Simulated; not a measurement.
# Simulated STM of 1T-BiSeBr, 2 layers, AA

Wanted: filled- and empty-state images of 1T-BiSeBr, 2 layers, AA.

Calculated with an electronic-structure code; plane-wave DFT, r2SCAN-D4, built-in PAW, in the first sound run; inputs show where later runs differ.

## Step 1: Set-up

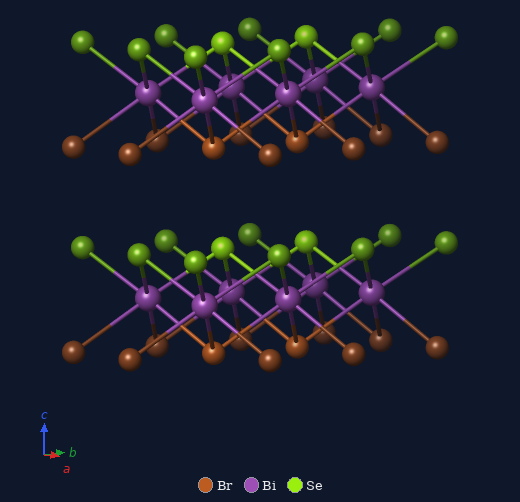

The cell as given, from the side, with the c axis up (bromine orange, bismuth purple, selenium green). 1×2×1 cells are drawn. Some periodic images of atoms are drawn too.

The cell holds 6 atoms: 2 Br, 2 Bi and 2 Se. Cell: a = 4.220 Å, b = 4.220 Å, c = 49.360 Å, α = 90.0°, β = 90.0°, γ = 120.0°. Vacuum lies along c.

## Step 2: Relaxation

The starting cell is a guess, so the in-plane lattice and the atoms are relaxed first, with the slab cut off from its images along the normal.

input.yaml

```yaml
crystal:
  lattice:
    - [4.22, 0.0, 0.0]
    - [-2.11, 3.654627204, 0.0]
    - [0.0, 0.0, 49.3602558457]
  atoms:
    - { symbol: Br, position: [0.6666666667, 0.3333333333, 0.407210207] }
    - { symbol: Bi, position: [0.0, 0.0, 0.4389425585] }
    - { symbol: Se, position: [0.3333333333, 0.6666666667, 0.4680917375] }
    - { symbol: Br, position: [0.6666666667, 0.3333333333, 0.5319082625] }
    - { symbol: Bi, position: [0.0, 0.0, 0.563640614] }
    - { symbol: Se, position: [0.3333333333, 0.6666666667, 0.592789793] }
  periodic: [true, true, false]
kpoints:
  mp_grid: { grid: [8, 8, 1] }
hamiltonian:
  xc: r2scan
  dispersion: d4
scf:
  occupations: { method: fermi_dirac, width: 0.05 }
  convergence: { dr2_threshold: 1.0e-09 }
relax:
  f_tol: 0.015
  max_steps: 90
  cell: {}
output:
  write_potential: true
  write_density: true
  volumetric_format: npy
```

Command:

```
$ dft run input.yaml --threads 4 --pin off --max-ram 6144MiB --backend cpu --events-out ev --progress --plain --runs-dir out
```

Numbers of over 12 decimals in the logs are rounded to 6 here.

What it wrote:

```text
Warning: relax.cell: scf.convergence.dr2_threshold = 1e-9 eV is looser than the 1.63436345467e-10 eV advised for a relaxation that steers and ends on the stress (1e-10 eV for each atom of the cell: 6, times the square of relax.cell.stress_2d_tol = 0.05 N/m over 19.2 Å (the atoms' height at the walk's start and 5 Å past either face), 2.610e-2 GPa, over a crystal's default 0.05). What an SCF threshold leaves in a stress goes as its square root, and in the free energy as the threshold itself, and one threshold admits the most on a small cell: [figures from the program's tests cut] Set scf.convergence.dr2_threshold to 1.63436345467e-10 eV or tighter. [rest of the remark cut]
Engine: dft, aarch64-unknown-linux-gnu
Pseudopotentials: kind: paw
Pseudopotential: Br, paw, valence charge 7, recommended cutoff 500 eV (meta_gga), Br.paw
Pseudopotential: Bi, paw, valence charge 15, recommended cutoff 500 eV (meta_gga), Bi.paw
Pseudopotential: Se, paw, valence charge 16, recommended cutoff 500 eV (meta_gga), Se.paw
Functional definition: r2SCAN
  parameter k0 = 0.174
  parameter k1 = 0.065
  parameter a1 = 4.9479
  exchange = r2scan_x(k0 = k0, k1 = k1, a1 = a1)
  correlation = r2scan_c
Crystal: 6 atoms, lattice volume = 761.260 Å³
Basis set: ecut = 500 eV, 19421 PW (Γ), exchange–correlation on 128×128×1440 points (64 copies of the dense FFT grid, shifted against one another)
Bands: 46, of which v1, the nominal top of the filled ones, is band 38 counted from 1 (37 counted from 0)
Symmetry: 6 space group operations
Space group: P3m1 (ITA 156), of the structure as read, at distance tolerance 9.1e-5 Å
k-points: 10 of 64 (time reversal used)
Non-local potential: Br, projectors of the file, l = 0: 2, l = 1: 2, l = 2: 2
Non-local potential: Bi, projectors of the file, l = 0: 2, l = 1: 2, l = 2: 2, l = 3: 2
Non-local potential: Se, projectors of the file, l = 0: 2, l = 1: 2, l = 2: 3, l = 3: 1
PAW form: soft (Blöchl's): semilocal exchange-correlation on the pseudo side does not see the compensation charge
PAW frozen core: Br, regenerated for the run's functional (the file was generated under x = pbe(κ = 0.804, μ = 0.219515), c = pbe(β = 0.066725))
PAW frozen core: Bi, regenerated for the run's functional (the file was generated under x = pbe(κ = 0.804, μ = 0.219515), c = pbe(β = 0.066725))
PAW frozen core: Se, regenerated for the run's functional (the file was generated under x = pbe(κ = 0.804, μ = 0.219515), c = pbe(β = 0.066725))
PAW one-centre angular grid: Br, 302 points (default); XC on 160 Gauss nodes
PAW one-centre angular grid: Bi, 590 points (default); XC on 160 Gauss nodes
PAW one-centre angular grid: Se, 590 points (default); XC on 160 Gauss nodes
Initial density: superposition of atomic densities (neutral atoms: chi_scale 0, normalization atom), corrected by the library's trained network
Initial wavefunctions: pseudopotential atomic-orbital guess
Functional: x = r2scan, c = r2scan; τ floored in thin density (d = 2e-4 eV/Å³)
SCF iter   1: F=—  HF=-41367.875952 eV  |F-HF|=—  |Δ(HF+E_count)|=         —  Δρ=1.95e-3  dr2=9.19e-2  dr2_τ=1.85e-2  ethr=1.77e-3  ⟨swp⟩=19.4  Hψ=3096  notcnv=0  defer=1
preconditioner: auto → Resta (q_TF=auto, 1.858 Å⁻¹)  ε∞=1.6  [insulator: Δε(μ)=1.418 eV  Ē_g=10.309 eV  σ=0.050 eV  W_gap=1.00  n_scr=94 (ndim 8)  ℏωp=8.1 eV  f_vac=0.743  D(μ)=0.00/eV (n_scr^D=0)  ε∞_Penn≈1.6  vacuum switching on, ρ_ref=7.7e-3 e/Å³]
SCF iter   2: F=—  HF=-41367.913288 eV  |F-HF|=—  |Δ(HF+E_count)|=   3.73e-2  Δρ=1.62e-3  dr2=1.28e-1  dr2_τ=1.78e-3  ethr=1.21e-4  ⟨swp⟩=4.2  Hψ=1066  notcnv=0  defer=21
SCF iter   3: F=—  HF=-41367.904408 eV  |F-HF|=—  |Δ(HF+E_count)|=   8.88e-3  Δρ=8.58e-4  dr2=3.86e-2  dr2_τ=4.25e-4  ethr=1.21e-4  ⟨swp⟩=3.3  Hψ=637  notcnv=0  defer=21
SCF iter   4: F=—  HF=-41367.901718 eV  |F-HF|=—  |Δ(HF+E_count)|=   2.69e-3  Δρ=4.00e-4  dr2=4.60e-3  dr2_τ=2.29e-5  ethr=5.07e-5  ⟨swp⟩=2.0  Hψ=643  notcnv=0  defer=21
SCF iter   5: F=—  HF=-41367.901726 eV  |F-HF|=—  |Δ(HF+E_count)|=   8.73e-6  Δρ=1.14e-4  dr2=4.17e-4  dr2_τ=5.52e-6  ethr=6.05e-6  ⟨swp⟩=2.5  Hψ=606  notcnv=0  defer=21
SCF iter   6: F=—  HF=-41367.901768 eV  |F-HF|=—  |Δ(HF+E_count)|=   4.20e-5  Δρ=7.70e-5  dr2=2.79e-4  dr2_τ=3.52e-6  ethr=5.49e-7  ⟨swp⟩=3.0  Hψ=700  notcnv=0  defer=21
SCF iter   7: F=—  HF=-41367.901754 eV  |F-HF|=—  |Δ(HF+E_count)|=   1.43e-5  Δρ=3.87e-5  dr2=5.75e-5  dr2_τ=1.71e-7  ethr=3.67e-7  ⟨swp⟩=1.5  Hψ=445  notcnv=0  defer=21
SCF iter   8: F=—  HF=-41367.901753 eV  |F-HF|=—  |Δ(HF+E_count)|=   1.50e-6  Δρ=8.70e-6  dr2=1.05e-6  dr2_τ=1.98e-8  ethr=7.57e-8  ⟨swp⟩=2.3  Hψ=610  notcnv=0  defer=21
SCF iter   9: F=—  HF=-41367.901895 eV  |F-HF|=—  |Δ(HF+E_count)|=   1.43e-4  Δρ=3.53e-6  dr2=9.00e-8  dr2_τ=4.15e-9  ethr=1.38e-9  ⟨swp⟩=3.4  Hψ=915  notcnv=0  defer=21
SCF iter  10: F=—  HF=-41367.901895 eV  |F-HF|=—  |Δ(HF+E_count)|=   1.23e-7  Δρ=1.42e-6  dr2=2.61e-8  dr2_τ=9.39e-10  ethr=1.18e-10  ⟨swp⟩=3.1  Hψ=890  notcnv=0  defer=21
SCF iter  11: F=—  HF=-41367.901895 eV  |F-HF|=—  |Δ(HF+E_count)|=   1.16e-8  Δρ=5.56e-7  dr2=3.57e-9  dr2_τ=8.72e-11  ethr=3.44e-11  ⟨swp⟩=3.1  Hψ=797  notcnv=0  defer=21
SCF iter  12: F=—  HF=-41367.901895 eV  |F-HF|=—  |Δ(HF+E_count)|=   1.29e-9  Δρ=1.92e-7  dr2=1.61e-9  dr2_τ=1.52e-11  ethr=1.32e-12  ⟨swp⟩=12.1  Hψ=3532  notcnv=0
SCF iter  13: F=-41367.901895 eV  HF=-41367.901895 eV  |F-HF|=3.64e-10  |Δ(HF+E_count)|=  1.38e-10  Δρ=1.10e-7  dr2=8.42e-10  dr2_τ=6.86e-12  ethr=1.32e-12  ⟨swp⟩=10.2  Hψ=2890  notcnv=0
SCF 1 converged in 13 iterations: F = -41367.901895 eV  dr2 = 8.42e-10
  greatest PAW one-centre occupation: 1.000 electrons in one spin orbital (limit 2), on the Se atom at site 5 (counted from 0), in its partial waves of l = 2
relax step   1: F+E_penalty+E_count = -41367.90189546 eV  Δ(F+E_penalty+E_count) = +0.000e0 eV  max|allowed force component| = 1.521e0 eV/Å  Δτ_max = 0.0000 Å  P = +3.891 N/m  Ω = 761.260 Å³  fix = [c, alpha, beta]  reactions: c +0.000 N/m  (13 SCF iters, accepted)
Crystal: 6 atoms, lattice volume = 766.056 Å³
Basis set: ecut = 500 eV, 19529 PW (Γ), exchange–correlation on 128×128×1440 points (64 copies of the dense FFT grid, shifted against one another)
Initial density: handed on by an earlier stage of this run
Initial wavefunctions: those handed on with the density
iter 1 solved again at ethr=9.32e-4 eV; its pass at ethr=3.10e-3 eV (dr2=7.08e-1 eV) is discarded
SCF iter   1: F=—  HF=-41368.229695 eV  |F-HF|=—  |Δ(HF+E_count)|=         —  Δρ=3.33e-3  dr2=7.14e-1  dr2_τ=1.02e0  ethr=9.32e-4  ⟨swp⟩=1.9  Hψ=2746  notcnv=0
[...]
relax step   4: F+E_penalty+E_count = -41368.41254155 eV  Δ(F+E_penalty+E_count) = -9.511e-3 eV  max|allowed force component| = 2.966e-2 eV/Å  Δτ_max = 0.0799 Å  P = -0.038 N/m  Ω = 731.402 Å³  energy of the carried Pulay correction = +8.942e-4 eV  fix = [c, alpha, beta]  reactions: c -0.000 N/m  (12 SCF iters, accepted)
[...]
relax step   5: F+E_penalty+E_count = -41368.41270280 eV  Δ(F+E_penalty+E_count) = -1.612e-4 eV  max|allowed force component| = 2.199e-3 eV/Å  Δτ_max = 0.0101 Å  P = +0.001 N/m  Ω = 731.565 Å³  energy of the carried Pulay correction = +8.892e-4 eV  fix = [c, alpha, beta]  reactions: c +0.000 N/m  (10 SCF iters, accepted)
Initial wavefunctions: pseudopotential atomic-orbital guess (no wavefunctions were taken with the density)
iter 1 solved again at ethr=7.80e-7 eV; its pass at ethr=3.10e-3 eV (dr2=5.93e-4 eV) is discarded
SCF iter   1: F=—  HF=-41368.411768 eV  |F-HF|=—  |Δ(HF+E_count)|=         —  Δρ=1.69e-5  dr2=2.10e-7  dr2_τ=1.59e-6  ethr=7.80e-7  ⟨swp⟩=6.0  Hψ=4766  notcnv=0
eigensolver tolerance schedule: the retry pair's looser diagonalisation over-reported the residual by 2815.15 of it (diagonalisation noise at 2.43 of the residual, at the tolerance the schedule requests for it); recorded, not acted on — ethr = c·dr2/N_el stays at c = 1.0e-1
preconditioner: auto → Resta (q_TF=auto, 1.871 Å⁻¹)  ε∞=1.7  [insulator: Δε(μ)=1.561 eV  Ē_g=9.866 eV  σ=0.050 eV  W_gap=1.00  n_scr=94 (ndim 8)  ℏωp=8.2 eV  f_vac=0.728  D(μ)=0.00/eV (n_scr^D=0)  ε∞_Penn≈1.7  vacuum switching on, ρ_ref=7.1e-3 e/Å³]
SCF iter   2: F=—  HF=-41368.411932 eV  |F-HF|=—  |Δ(HF+E_count)|=   1.64e-4  Δρ=8.61e-6  dr2=5.84e-8  dr2_τ=9.61e-8  ethr=2.77e-10  ⟨swp⟩=5.4  Hψ=1557  notcnv=0
SCF iter   3: F=—  HF=-41368.411932 eV  |F-HF|=—  |Δ(HF+E_count)|=   4.31e-7  Δρ=2.08e-6  dr2=1.99e-7  dr2_τ=4.40e-9  ethr=7.68e-11  ⟨swp⟩=3.1  Hψ=848  notcnv=0  recentre
SCF iter   4: F=—  HF=-41368.411932 eV  |F-HF|=—  |Δ(HF+E_count)|=   1.48e-8  Δρ=8.68e-7  dr2=1.02e-8  dr2_τ=1.05e-9  ethr=7.68e-11  ⟨swp⟩=2.5  Hψ=645  notcnv=0
iter 5 met the thresholds in force, and the SCF goes on: an eigenvalue changes by 2.70 meV, over its tolerance of 1.10 meV (output.eigenvalues, Limitations)
SCF iter   5: F=-41368.411932 eV  HF=-41368.411932 eV  |F-HF|=1.04e-9  |Δ(HF+E_count)|=   3.15e-9  Δρ=3.70e-7  dr2=4.34e-10  dr2_τ=1.73e-10  ethr=1.32e-12  ⟨swp⟩=16.0  Hψ=4188  notcnv=0
iter 6 met the thresholds in force, and the SCF goes on: an eigenvalue changes by 1.42 meV, over its tolerance of 1.06 meV (output.eigenvalues, Limitations)
SCF iter   6: F=-41368.411932 eV  HF=-41368.411932 eV  |F-HF|=1.75e-10  |Δ(HF+E_count)|=   1.11e-9  Δρ=8.97e-8  dr2=1.15e-10  dr2_τ=1.03e-11  ethr=1.00e-12  ⟨swp⟩=7.7  Hψ=2890  notcnv=0
Mixer restart at iter 6: flushing history
SCF iter   7: F=-41368.411932 eV  HF=-41368.411932 eV  |F-HF|=6.00e-9  |Δ(HF+E_count)|=  8.00e-10  Δρ=2.70e-7  dr2=6.29e-9  dr2_τ=3.20e-11  ethr=1.00e-12  ⟨swp⟩=2.0  Hψ=690  notcnv=0  κ⁻¹=1.0e0(r=1)
SCF iter   8: F=-41368.411932 eV  HF=-41368.411932 eV  |F-HF|=2.91e-11  |Δ(HF+E_count)|=  4.80e-10  Δρ=3.43e-8  dr2=3.72e-11  dr2_τ=5.16e-13  ethr=1.00e-12  ⟨swp⟩=9.4  Hψ=3121  notcnv=0
SCF 6 converged in 8 iterations: F = -41368.411932 eV  dr2 = 3.72e-11
relax step   6: F+E_penalty+E_count = -41368.41193194 eV  Δ(F+E_penalty+E_count) = +7.709e-4 eV  max|allowed force component| = 2.163e-3 eV/Å  Δτ_max = 0.0000 Å  P = -0.004 N/m  Ω = 731.565 Å³  fix = [c, alpha, beta]  reactions: c -0.000 N/m  stress off target by 4.00e-3 N/m on what of the cell is left free  SCF on the basis re-selected at this cell (its energy is not comparable with the rows above)  (8 SCF iters)
basis re-selected at this cell: Δ(F+E_penalty+E_count) = +7.709e-4 eV, ΔP = -0.005 N/m vs the last step (what re-selecting the basis moved, of the pressure what is left beyond the Pulay correction that the steps carried, after the strain that the cell walked since its last selection, with what the two solves' SCF thresholds leave and, on support functions, any second-order correction that the steps lacked; it is no m [...]
WARN: The output density's exchange-correlation potential varies sharply where the density is thin. Do not read a vacuum level from v_tot or v_xc, or from such a field of the output density. On a cell that repeats whose density bears no net charge and no dipole along the vacuum's axis use v_es (v_loc + v_h of the components); under efield.dipole_correction with no amplitude use v_es + v_field, which holds any externa [...]
SCF converged after 8 iterations
an eigenvalue changed by more than its tolerance at an iteration that met the thresholds in force, so the SCF went on 2 times, its first undamped step at iteration 6: the last check found none over its tolerance
Free energy (F): -41368.411932 eV
Harris-Foulkes:  -41368.411932 eV  (|F-HF|=2.91e-11)
Internal energy: -41368.411932 eV  (E = F + TS)
E sigma→0 (E₀):  -41368.411932 eV
Entropy (-TS):   -0.000000 eV (-0.000 meV/atom)
Fermi energy:    -5.562043 eV
--- Per-component energies (eV) ---
  E_band       = -2105.555087
  E_kinetic    = 1102.868711
  E_local      = -301915.556203  (includes V_loc(G=0)·N_el)
  E_nonlocal   = 76.425838
  E_hartree    = 149769.263725
  E_xc         = -980.168122
  E_vxc        = -753.872389  (∫ρ·V_xc dr)
  E_paw        = -29766.356019  (= ΣΔE_a)
  E_vpaw       = -197.759105  (= ΣTr[D̂ρ^β])
  E_aug_tail   = -0.000964  (compensation charges beyond the density's cutoff)
  E_vtau       = 43.811244  (kinetic-family band-sum trace: ∫τ·v_τ [+ j·A + Jᵃ·Aᵃ] dr)
  E_ewald      = 140347.808642
  E_disp       = -0.602707  (pairwise vdW)
  E_core_change = -2.094834  (= ΣΔE_core)
  E_smearing   = -0.000000  (= −TS)
  E_closure    = -0.000000  (closes the sum)
  Σ components = -41368.411932   (vs F -41368.411932, Δ=0.00e0)
--- Forces (eV/Å), atoms counted from 1 ---
  atom   1  Br     0.00000000     0.00000000    -0.00017458
  atom   2  Bi     0.00000000     0.00000000    -0.00033538
  atom   3  Se     0.00000000    -0.00000000    -0.00069071
  atom   4  Br     0.00000000     0.00000000     0.00216381
  atom   5  Bi     0.00000000     0.00000000    -0.00111365
  atom   6  Se     0.00000000    -0.00000000     0.00015438
  max |Σ_I F_I| component: 3.86e-6 eV/Å
--- 2D stress c σ (N/m, compression-positive) ---
       -0.003996       0.000000      -0.000000
        0.000000      -0.003996       0.000000
       -0.000000       0.000000      -0.000000
  P = ½ c Tr σ = -0.0040 N/m
--- Band table (eV; the first three rows and the last of 10) ---
  k-point 0: bands = [... 34 lower, -7.2545, -7.2545, -7.2304, -6.5628, -4.8366, -4.4689, -3.6716, -3.6716, ... 4 higher]
  k-point 1: bands = [... 34 lower, -7.5674, -7.2943, -6.8575, -6.3979, -4.3747, -3.9617, -3.6053, -3.4355, ... 4 higher]
  k-point 2: bands = [... 34 lower, -7.6266, -7.4033, -7.0893, -6.6184, -4.1192, -3.5963, -3.0062, -2.8340, ... 4 higher]
  k-point 9: bands = [... 34 lower, -7.8932, -7.6380, -7.2668, -6.8131, -3.1632, -2.8344, -2.5120, -2.3785, ... 4 higher]
  the weakly bound empty levels are not read free of the cell's end (no_gap_told)
--- Relaxed structure (5 steps of the walk, 5 accepted, 1 SCFs on fresh bases) ---
  F+E_penalty+E_count = -41368.41193194 eV   max|allowed force component| = 2.163e-3 eV/Å   (the final SCF, on the basis selected at the relaxed cell)
  cell:  # Å, volume = 731.5655 Å³
    - [4.136877, 0.0, 0]
    - [-2.068438, 3.582640, 0]
    - [0, 0, 49.3602558457]
  atoms:
    - { symbol: Br, position: [0.666667, 0.333333, 0.398273] }
    - { symbol: Bi, position: [-3.412957667602887e-18, -9.751307621722497e-19, 0.436992] }
    - { symbol: Se, position: [0.333333, 0.666667, 0.468267] }
    - { symbol: Br, position: [0.666667, 0.333333, 0.530127] }
    - { symbol: Bi, position: [9.088324248324437e-18, 2.5966640709498344e-18, 0.568836] }
    - { symbol: Se, position: [0.333333, 0.666667, 0.600088] }
```

The job ended after 5.2 min (4 threads of Arm Neoverse N1, shared host; peak memory 2.5 GiB; 21 min of CPU time).

Relaxation path:

```csv
step,energy less that of the first step (eV),largest force component (eV/Å),volume (Å³)
1,0.0000,1.5213,761.26
2,-0.4567,0.0980,766.06
3,-0.5011,0.1533,743.33
4,-0.5106,0.0297,731.40
5,-0.5108,0.0022,731.57
6*,-0.5100,0.0022,731.57
```

Relaxation steps marked * repeat the geometry before them on a plane-wave basis chosen anew for their cell, so energy and pressure can jump there.

Forces are held to the 6 operations that the run works with; a distortion that breaks them can't arise in this run.

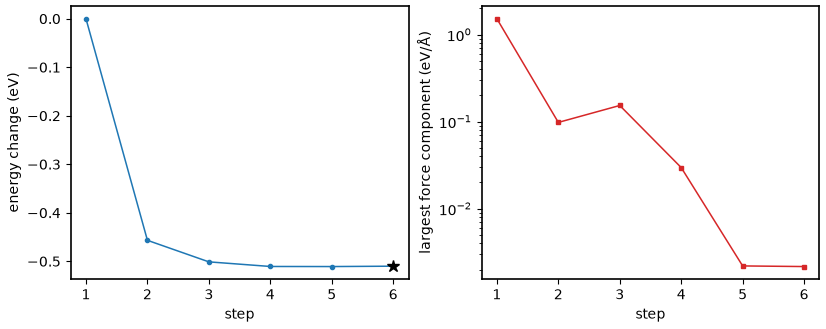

Energy and largest force along the relaxation. Stars mark steps on a basis chosen anew.

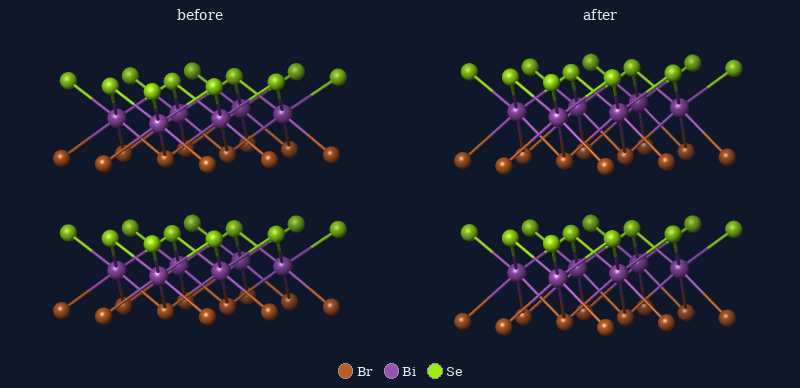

The structure before and after the relaxation, drawn at the same scale.

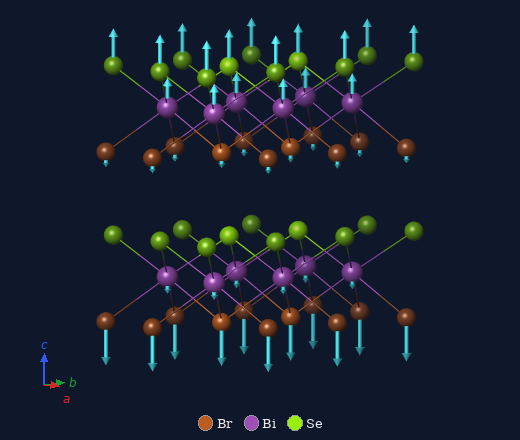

Displacements in the relaxation, exaggerated, measured against the changing cell; the longest in the cell stands for 0.44 Å. 1×2×1 cells are drawn. Some periodic images of atoms are drawn too.

```csv
cell as run,before,after,change
a (Å),4.220,4.137,-2.0 %
b (Å),4.220,4.137,-2.0 %
```

The atoms that moved most (Å, along periodic axes as changes of fractional coordinates times the final cell, across vacuum about the mean position):

```csv
atom,dx,dy,dz,length
Br1,0.000,0.000,-0.441,0.441
Se6,0.000,0.000,0.360,0.360
Bi5,0.000,0.000,0.256,0.256
Bi2,0.000,0.000,-0.096,0.096
Br4,0.000,0.000,-0.088,0.088
Se3,0.000,0.000,0.009,0.009
```

Final coordinates:

```xyz
6
Lattice="4.1369 0.0000 0.0000 -2.0684 3.5826 0.0000 0.0000 0.0000 49.3603" Properties=species:S:1:pos:R:3
Br    2.0684    1.1942   19.6589
Bi    0.0000    0.0000   21.5700
Se    0.0000    2.3884   23.1138
Br    2.0684    1.1942   26.1672
Bi    0.0000    0.0000   28.0779
Se    0.0000    2.3884   29.6205
```

The lattice constant a goes from 4.220 to 4.137 Å.

(Part 1 of 3 ends here.)

[Logs are printed without paths, hosts, clocks, repeated set-up lines and the standing remarks that a program may print on its own settings, such as how far it seeks lower states.]

[Hosts, paths, dates, database ids (printed as entryN), source tags and the programs' standing remarks are cut or masked in the printed files.]
